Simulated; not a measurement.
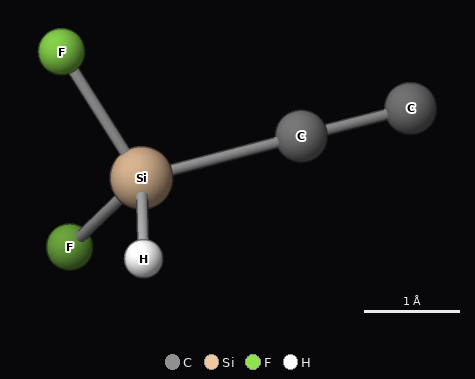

Fig. 1: The structure as given in the input (ball-and-stick view, seen at a tilt).

# Geometry relaxation of C$_{2}$HF$_{2}$Si (charge +1)

- system: C$_{2}$HF$_{2}$Si, charge +1
- method: HF/STO-3G, UHF

The geometry was optimised with HF/STO-3G. Figures and captions count atoms from 1; the log counts them from 0 in places.

## Log
```
The last accepted step is kept in runs//last_step.txt (removed where the run ends without a failure and the disk answers)
Functional definition: HF
  name "HF"
  exchange = exact_x
  correlation = 0
429 factors; integrals over basis functions are off by at most 9.9e-6 eV
mean field evaluation 1: about -15137.3893 eV, gradient 2.4e1 eV
mean field evaluation 2: about -15137.4163 eV, gradient 2.4e1 eV
mean field evaluation 4: about -15142.6830 eV, gradient 8.9e0 eV
mean field evaluation 8: about -15143.4806 eV, gradient 4.6e-1 eV
mean field evaluation 16: about -15145.6827 eV, gradient 5.0e0 eV
mean field evaluation 32: about -15145.1145 eV, gradient 3.4e0 eV
mean field evaluation 64: about -15143.8415 eV, gradient 3.4e-2 eV
mean field evaluation 96: about -15146.9361 eV, gradient 2.5e-1 eV
mean field evaluation 128: about -15146.5555 eV, gradient 9.6e-1 eV
mean field evaluation 160: about -15145.0812 eV, gradient 6.1e-1 eV
mean field evaluation 192: about -15144.0191 eV, gradient 5.5e0 eV
mean field evaluation 224: about -15145.7873 eV, gradient 2.2e0 eV
mean field evaluation 256: about -15143.9722 eV, gradient 4.2e0 eV
mean field evaluation 288: about -15144.0501 eV, gradient 2.9e0 eV
mean field evaluation 320: about -15146.5170 eV, gradient 8.3e-1 eV
mean field evaluation 352: about -15143.7793 eV, gradient 8.2e-1 eV
mean field evaluation 384: about -15143.2592 eV, gradient 3.0e0 eV
mean field evaluation 416: about -15146.6035 eV, gradient 6.1e-2 eV
mean field -15146.99946208 eV, -556.6419632266 hartree, gradient 4.3e-6 eV, S^2 1.667817; 11 other end points of the search recorded, 0 dependent functions left out
the calculation of the forces begins
reference -15146.99946208 eV, -556.6419632266 hartree; 22, 22 occupied and 8, 8 virtual orbitals, 429 factors
WARN: the results are in doubt because the forces break the atoms' symmetry
relax step   1: F+E_penalty+E_count = -15146.99946208 eV  Δ(F+E_penalty+E_count) = +0.000e0 eV  max|allowed force component| = 8.904e0 eV/Å  Δτ_max = 0.0000 Å  (938 SCF iters, accepted)
these checks for a lower state are left out or cut short: starts, cluster_reference, orbital_swaps, neighbouring_geometries, increment
429 factors; integrals over basis functions are off by at most 1.2e-5 eV
mean field evaluation 448: about -15146.1301 eV, gradient 4.9e-2 eV
mean field -15147.86407628 eV, -556.6737372121 hartree, gradient 9.7e-6 eV, S^2 1.683812; 1 other end points of the search recorded, 0 dependent functions left out
the calculation of the forces begins
reference -15147.86407628 eV, -556.6737372121 hartree; 22, 22 occupied and 8, 8 virtual orbitals, 429 factors
relax step   2: F+E_penalty+E_count = -15147.86407628 eV  Δ(F+E_penalty+E_count) = -8.646e-1 eV  max|allowed force component| = 5.164e0 eV/Å  Δτ_max = 0.1387 Å  (125 SCF iters, accepted)
these checks for a lower state are left out or cut short: starts, cluster_reference, orbital_swaps, neighbouring_geometries, increment
430 factors; integrals over basis functions are off by at most 1.4e-5 eV
mean field -15148.41079559 eV, -556.6938287763 hartree, gradient 3.1e-6 eV, S^2 1.690954; 1 other end points of the search recorded, 0 dependent functions left out
the calculation of the forces begins
reference -15148.41079559 eV, -556.6938287763 hartree; 22, 22 occupied and 8, 8 virtual orbitals, 430 factors
relax step   3: F+E_penalty+E_count = -15148.41079559 eV  Δ(F+E_penalty+E_count) = -5.467e-1 eV  max|allowed force component| = 7.458e-1 eV/Å  Δτ_max = 0.1790 Å  (100 SCF iters, accepted)
these checks for a lower state are left out or cut short: starts, cluster_reference, orbital_swaps, neighbouring_geometries, increment
429 factors; integrals over basis functions are off by at most 1.1e-5 eV
mean field evaluation 480: about -15148.4565 eV, gradient 2.4e-5 eV
mean field -15148.45650402 eV, -556.6955085301 hartree, gradient 8.2e-6 eV, S^2 1.677268; 0 other end points of the search recorded, 0 dependent functions left out
the calculation of the forces begins
reference -15148.45650402 eV, -556.6955085301 hartree; 22, 22 occupied and 8, 8 virtual orbitals, 429 factors
relax step   4: F+E_penalty+E_count = -15148.45650402 eV  Δ(F+E_penalty+E_count) = -4.571e-2 eV  max|allowed force component| = 3.730e-1 eV/Å  Δτ_max = 0.1503 Å  (63 SCF iters, accepted)
these checks for a lower state are left out or cut short: starts, cluster_reference, orbital_swaps, neighbouring_geometries, increment
429 factors; integrals over basis functions are off by at most 1.2e-5 eV
mean field -15148.47528654 eV, -556.6961987749 hartree, gradient 5.0e-6 eV, S^2 1.674241; 0 other end points of the search recorded, 0 dependent functions left out
the calculation of the forces begins
reference -15148.47528654 eV, -556.6961987749 hartree; 22, 22 occupied and 8, 8 virtual orbitals, 429 factors
relax step   5: F+E_penalty+E_count = -15148.47528654 eV  Δ(F+E_penalty+E_count) = -1.878e-2 eV  max|allowed force component| = 6.660e-2 eV/Å  Δτ_max = 0.0396 Å  (59 SCF iters, accepted)
these checks for a lower state are left out or cut short: starts, cluster_reference, orbital_swaps, neighbouring_geometries, increment
429 factors; integrals over basis functions are off by at most 1.1e-5 eV
mean field -15148.47667809 eV, -556.6962499134 hartree, gradient 8.4e-6 eV, S^2 1.671468; 0 other end points of the search recorded, 0 dependent functions left out
the calculation of the forces begins
reference -15148.47667809 eV, -556.6962499134 hartree; 22, 22 occupied and 8, 8 virtual orbitals, 429 factors
relax step   6: F+E_penalty+E_count = -15148.47667809 eV  Δ(F+E_penalty+E_count) = -1.392e-3 eV  max|allowed force component| = 2.707e-2 eV/Å  Δτ_max = 0.0184 Å  (59 SCF iters, accepted)
these checks for a lower state are left out or cut short: starts, cluster_reference, orbital_swaps, neighbouring_geometries, increment
429 factors; integrals over basis functions are off by at most 1.1e-5 eV
mean field evaluation 512: about -15148.4765 eV, gradient 1.3e-1 eV
mean field -15148.47667001 eV, -556.6962496166 hartree, gradient 6.5e-6 eV, S^2 1.663493; 0 other end points of the search recorded, 0 dependent functions left out
the calculation of the forces begins
reference -15148.47667001 eV, -556.6962496166 hartree; 22, 22 occupied and 8, 8 virtual orbitals, 429 factors
relax step   7: F+E_penalty+E_count = -15148.47667001 eV  Δ(F+E_penalty+E_count) = +8.077e-6 eV  max|allowed force component| = 1.287e-1 eV/Å  Δτ_max = 0.0101 Å  (56 SCF iters, rejected (line search))
these checks for a lower state are left out or cut short: starts, cluster_reference, orbital_swaps, neighbouring_geometries, increment
429 factors; integrals over basis functions are off by at most 1.1e-5 eV
mean field -15148.47684610 eV, -556.6962560878 hartree, gradient 7.1e-6 eV, S^2 1.670713; 0 other end points of the search recorded, 0 dependent functions left out
the calculation of the forces begins
reference -15148.47684610 eV, -556.6962560878 hartree; 22, 22 occupied and 8, 8 virtual orbitals, 429 factors
relax step   8: F+E_penalty+E_count = -15148.47684610 eV  Δ(F+E_penalty+E_count) = -1.680e-4 eV  max|allowed force component| = 9.207e-3 eV/Å  Δτ_max = 0.0049 Å  (55 SCF iters, accepted)
429 factors; integrals over basis functions are off by at most 1.1e-5 eV
mean field evaluation 544: about -15094.3665 eV, gradient 7.1e1 eV
mean field evaluation 576: about -15148.3945 eV, gradient 7.7e-1 eV
mean field evaluation 608: about -15148.4560 eV, gradient 4.5e-2 eV
mean field evaluation 640: about -15147.1562 eV, gradient 3.1e-1 eV
mean field evaluation 672: about -15147.6062 eV, gradient 1.9e0 eV
mean field evaluation 704: about -15146.6733 eV, gradient 7.9e-1 eV
mean field evaluation 736: about -15147.5319 eV, gradient 2.2e0 eV
mean field evaluation 768: about -15142.0214 eV, gradient 3.5e0 eV
mean field evaluation 800: about -15141.9755 eV, gradient 7.3e0 eV
mean field evaluation 832: about -15131.9202 eV, gradient 2.7e1 eV
mean field evaluation 864: about -15125.7559 eV, gradient 2.3e1 eV
```

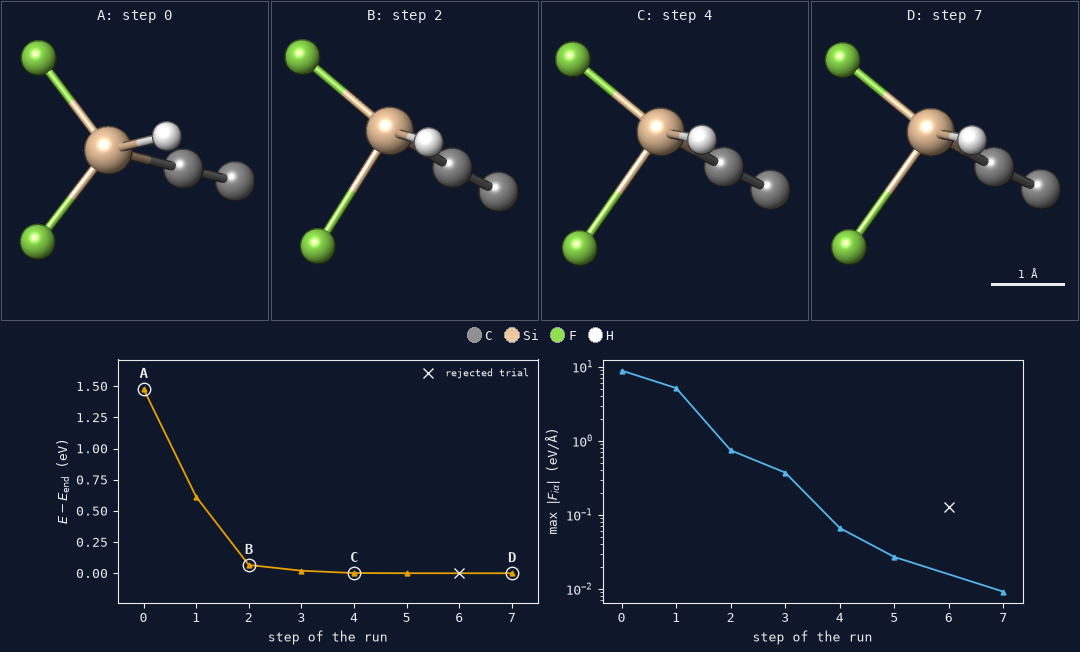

Fig. 2: Frames of the relaxation (ball-and-stick view, seen at a tilt) above the curves, on which the letters mark them (the first geometry is step 0 here and step 1 in the log).

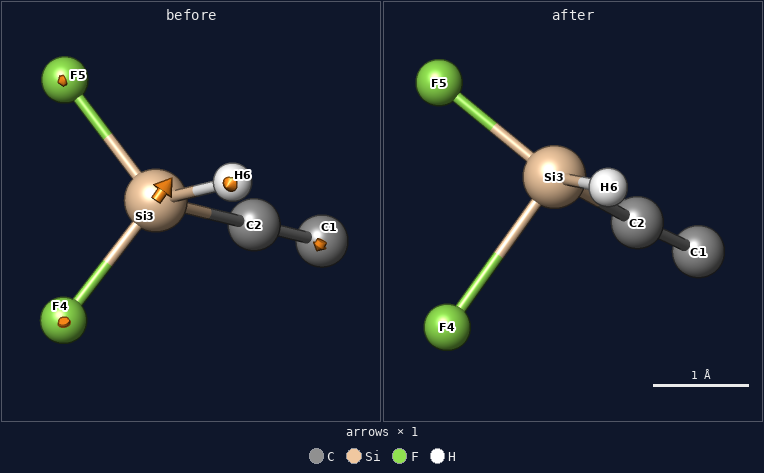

Fig. 3: Before (left) and after (right) the relaxation, at one scale (ball-and-stick view, seen at a tilt). The orange arrows give the displacements, at true length. The energy falls by 1.477 eV in 7 geometry steps. Largest force component: 8.9 eV/Å at the start, 0.0092 eV/Å at the end. The line search rejected the trial step at point 6 (counted from 0) and went back. The largest move after the best rigid fit is that of Si3, 0.30 Å. Largest moves by element: Si 0.30 Å, H 0.15 Å, C 0.13 Å, F 0.11 Å. Among the contacts that change: Si3–F4 1.606 → 1.950 Å, C2–Si3 1.808 → 1.758 Å, Si3–F5 1.606 → 1.578 Å, C1–C2 1.230 → 1.237 Å. Among the angles that change: F4–Si3–H6 110.1° → 95.3°, C2–Si3–F4 109.9° → 97.7°, F4–Si3–F5 106.2° → 94.3°. (Atoms are counted from 1 in the order of the input.)

```
mean field -15148.47684610 eV, -556.6962560878 hartree, gradient 5.1e-8 eV, S^2 1.670714; 8 other end points of the search recorded, 0 dependent functions left out
the calculation of the forces begins
reference -15148.47684610 eV, -556.6962560878 hartree; 22, 22 occupied and 8, 8 virtual orbitals, 429 factors
Total energy: -15148.47684610 eV, -556.6962560878 hartree
Atom 0 at     0.782678    -2.175097     1.002083 Å, force     0.008242    -0.000638     0.003193 eV/Å
Atom 1 at     0.469434    -1.064584     0.557260 Å, force    -0.005438     0.005685     0.001625 eV/Å
Atom 2 at     0.062496     0.540305    -0.034401 Å, force     0.000037    -0.002562     0.000494 eV/Å
Atom 3 at    -1.522207     0.047619    -1.058169 Å, force    -0.002513     0.009207    -0.006690 eV/Å
Atom 4 at     0.851221     1.079937    -1.289964 Å, force    -0.002393    -0.004637    -0.000050 eV/Å
Atom 5 at    -0.601523     1.507919     0.777192 Å, force     0.002064    -0.007055     0.001428 eV/Å
Dipole moment:    -0.357999     0.127246     0.248552 e Å
```

## Trajectory as extended XYZ (Å, eV, eV/Å), 8 frames, from step=1 to step=8
```
6
Properties=species:S:1:pos:R:3:forces:R:3 step=1 energy=-15146.99946
C     0.8638   -2.0981    1.0602    0.2270  -0.3818   0.2301
C     0.4402   -1.0637    0.5463   -1.2794   0.6592  -0.9854
Si   -0.1842    0.4637   -0.1926    8.9045   1.1158   4.9215
F    -1.4943    0.1530   -1.0671   -5.7662  -1.4020  -3.7052
F     0.9026    1.0632   -1.2111   -0.9569  -0.2397  -0.2913
H    -0.4859    1.4181    0.8183   -1.1291   0.2484  -0.1698
6
Properties=species:S:1:pos:R:3:forces:R:3 step=2 energy=-15147.86408
C     0.8206   -2.1595    1.0204    0.0000   0.1341  -0.0339
C     0.4474   -1.0829    0.5378   -0.5553   0.3499  -0.3674
Si   -0.0741    0.4965   -0.1283    5.1640   1.4307   3.0013
F    -1.4681    0.0958   -0.9975   -3.5962  -1.0231  -2.3137
F     0.9046    1.0819   -1.2597   -0.8437  -0.3569   0.2721
H    -0.5882    1.5042    0.7812   -0.1688  -0.5346  -0.5584
6
Properties=species:S:1:pos:R:3:forces:R:3 step=3 energy=-15148.41080
C     0.7436   -2.1873    0.9702   -0.0655   0.3420  -0.1226
C     0.4535   -1.0624    0.5330    0.2497  -0.2505   0.2536
Si    0.0729    0.5583   -0.0469    0.3827   0.3988   0.4484
F    -1.4703   -0.0015   -0.9497   -0.7458  -0.1541  -0.6651
F     0.8897    1.1021   -1.2928   -0.1996  -0.1061   0.2077
H    -0.6472    1.5268    0.7402    0.3786  -0.2301  -0.1220
6
Properties=species:S:1:pos:R:3:forces:R:3 step=4 energy=-15148.45650
C     0.7842   -2.1665    1.0052   -0.0173   0.1058  -0.0366
C     0.4651   -1.0593    0.5524   -0.0858  -0.0952  -0.0569
Si    0.0388    0.5371   -0.0560    0.1981  -0.0128   0.3730
F    -1.5556    0.0160   -1.0722    0.1963   0.1313   0.0740
F     0.8777    1.0942   -1.2683   -0.1345  -0.0373  -0.1973
H    -0.5681    1.5145    0.7929   -0.1568  -0.0917  -0.1563
6
Properties=species:S:1:pos:R:3:forces:R:3 step=5 energy=-15148.47529
C     0.7735   -2.1771    0.9963   -0.0039   0.0586  -0.0182
C     0.4682   -1.0623    0.5543    0.0125  -0.0168   0.0195
Si    0.0642    0.5453   -0.0360   -0.0424  -0.0110   0.0565
F    -1.5238    0.0260   -1.0509    0.0508   0.0602   0.0005
F     0.8583    1.0878   -1.2870   -0.0386  -0.0244  -0.0103
H    -0.5984    1.5164    0.7773    0.0216  -0.0666  -0.0480
6
Properties=species:S:1:pos:R:3:forces:R:3 step=6 energy=-15148.47668
C     0.7796   -2.1765    1.0004    0.0074   0.0137  -0.0010
C     0.4708   -1.0639    0.5572   -0.0064   0.0045   0.0036
Si    0.0631    0.5413   -0.0347   -0.0014   0.0056   0.0203
F    -1.5214    0.0436   -1.0555   -0.0046   0.0130  -0.0136
F     0.8522    1.0816   -1.2898   -0.0090  -0.0098   0.0018
H    -0.6021    1.5099    0.7764    0.0141  -0.0271  -0.0111
6
Properties=species:S:1:pos:R:3:forces:R:3 step=7 energy=-15148.47667 accepted=F
C     0.7877   -2.1715    1.0037    0.0335  -0.1207   0.0460
C     0.4638   -1.0678    0.5544   -0.0184   0.1287  -0.0341
Si    0.0631    0.5397   -0.0342   -0.0534  -0.0096   0.0136
F    -1.5241    0.0495   -1.0587    0.0124   0.0156  -0.0019
F     0.8529    1.0785   -1.2887    0.0094   0.0036  -0.0175
H    -0.6014    1.5078    0.7775    0.0166  -0.0176  -0.0061
6
Properties=species:S:1:pos:R:3:forces:R:3 step=8 energy=-15148.47685
C     0.7827   -2.1751    1.0021    0.0082  -0.0006   0.0032
C     0.4694   -1.0646    0.5573   -0.0054   0.0057   0.0016
Si    0.0625    0.5403   -0.0344    0.0000  -0.0026   0.0005
F    -1.5222    0.0476   -1.0582   -0.0025   0.0092  -0.0067
F     0.8512    1.0799   -1.2900   -0.0024  -0.0046  -0.0001
H    -0.6015    1.5079    0.7772    0.0021  -0.0071   0.0014
```

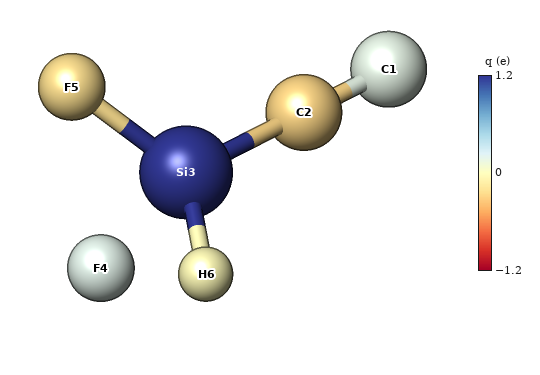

Fig. 4: Mulliken charges, as the colour of each atom (ball-and-stick view, seen at a tilt; atoms are numbered from 1 in the order of the input; Mulliken charges depend strongly on the basis). By element: C −0.28 to +0.17, Si +1.18, F −0.23 to +0.19 and H −0.04 e.

This output came from the following input.

## Input file
```yaml
crystal:
  periodic: [false, false, false]
  atoms:
    - {symbol: C, position_ang: [0.863796, -2.098130, 1.060178]}
    - {symbol: C, position_ang: [0.440164, -1.063750, 0.546338]}
    - {symbol: Si, position_ang: [-0.184207, 0.463692, -0.192626]}
    - {symbol: F, position_ang: [-1.494327, 0.153001, -1.067142]}
    - {symbol: F, position_ang: [0.902602, 1.063170, -1.211053]}
    - {symbol: H, position_ang: [-0.485928, 1.418116, 0.818305]}
basis:
  gaussian: {orbitals: STO-3G}
total_charge: 1
magnetization: {spin_polarized: true}
hamiltonian: {xc: hf}
relax: {}
```

Run as:
```bash
dft run job.yaml --threads 1 --pin off --max-ram 3480MiB --events-out events.jsonl --progress --plain --runs-dir runs
```

## Summary

- outcome: converged
- total energy: −556.696256 hartree
- basis functions: 30
- largest force: 0.012 eV/Å
- ⟨S²⟩: 1.671
- SCF solution under orbital rotations: stable
- hardware: 1 thread of Arm Neoverse V1, 24 GiB of memory available, shared host
- wall time: 11 s
- peak memory: 0.1 GiB

## Remarks

⟨S²⟩ is 1.67 against 0.00 for a pure state: the solution is spin-contaminated.
